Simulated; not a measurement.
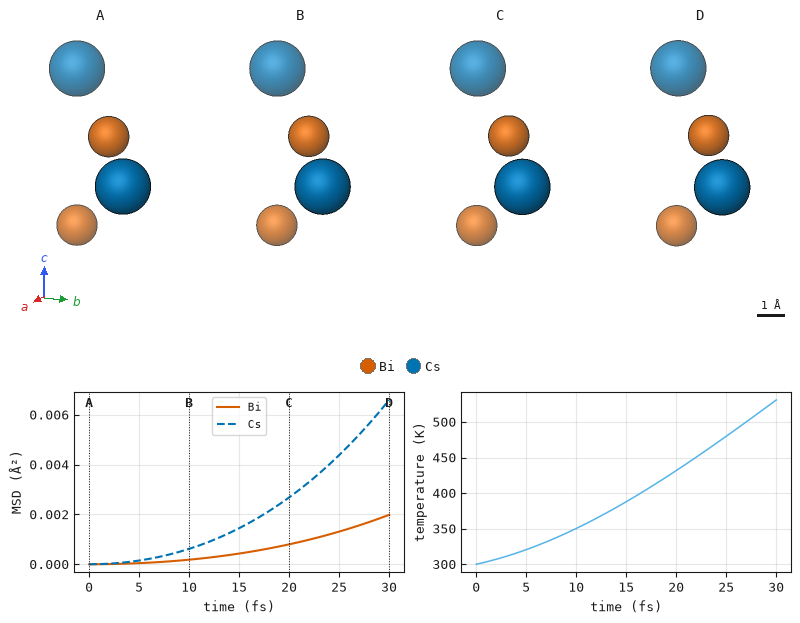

A Born-Oppenheimer molecular dynamics run of a slab of composition CsBi (4 atoms in the cell), 30 fs long. Frames (A at 0 fs, B at 10 fs, C at 20 fs, D at 30 fs) and the history of the run. Style: spheres-only. Shown: the simulation cell, with the vacuum cut short, slightly off an axis.

Level of theory: DFT, PAW plane waves, PBE. Set-up: plane-wave cutoff 420 eV; k-point mesh 3 × 3 × 1; Gaussian smearing 0.1 eV; constant energy (NVE); velocities drawn for 300 K; time step 1 fs.

What do the frames and curves show?

Answer. Over the second half the temperature averages 457 K (spread ±44 K). The potential energy is still drifting at the end, so the run hasn't reached equilibrium. The potential energy in the second half lies on average 15.2 meV per atom below the first frame. In the second half of the run the atoms are, in the root-mean-square, this far from where they began (common drift taken out): Cs 0.06 Å, Bi 0.03 Å. The run lasts only 30 fs, too short to tell vibration from diffusion. The total energy stays between −0.0023 and 0 meV per atom of its start. A straight-line fit has a slope that amounts to −0.0023 meV per atom over 30 fs (under 0.1 % of the mean kinetic energy), and the ripple about it is under 0.1 % of the kinetic energy's fluctuation. With a drift under 2 % and a ripple under 7 %, the integration is accurate.

Limits of the set-up: the k-point mesh is coarse for a cell with partly filled bands.

Timing: the run behind this (4 atoms in its input) took 85 s of wall time on 2 threads (processor not recorded). The command was `dft run input.yaml --threads 2 --pin off --max-ram 2560MiB --backend cpu --events-out ev --progress --plain --runs-dir out`. The program was a development build.
